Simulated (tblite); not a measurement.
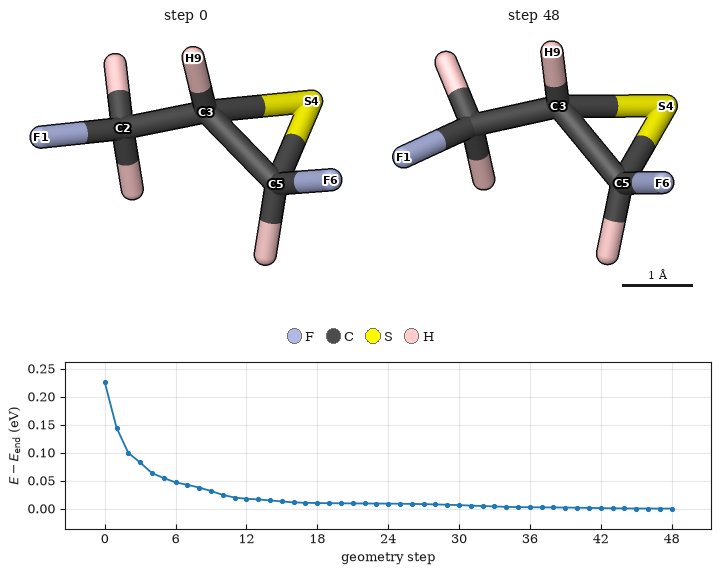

First and last geometry of a relaxation of C3H4F2S, with the history of the run. The picture is a stick view, seen from a free direction.

The calculation used GFN2-xTB geometry optimisation, gas phase in tblite 0.8.0. 

What do the curves and the structures tell?

It converged. The largest move after the best rigid fit is that of an F atom, 0.37 Å. Largest moves by element: F 0.37 Å, H 0.28 Å, C 0.14 Å, S 0.12 Å. Some distances before and after: C–F 1.386 → 1.346 Å, C–S 1.843 → 1.807 Å, C–H 1.121 → 1.095 Å, C–S 1.818 → 1.798 Å. Among the angles between lasting bonds that change: C–C–S 110.8° → 116.9°, F–C–H 116.3° → 110.5°, C–C–H 105.4° → 111.1°. The energy falls by 0.226 eV in 48 geometry steps.

Cost: the GFN2-xTB geometry optimisation behind this (10 atoms in its input) took 0.15 s (wall time) on one thread of Intel Xeon 6975P-C, with a peak memory of 0.18 GiB. The host was shared with other jobs, which can slow a run.
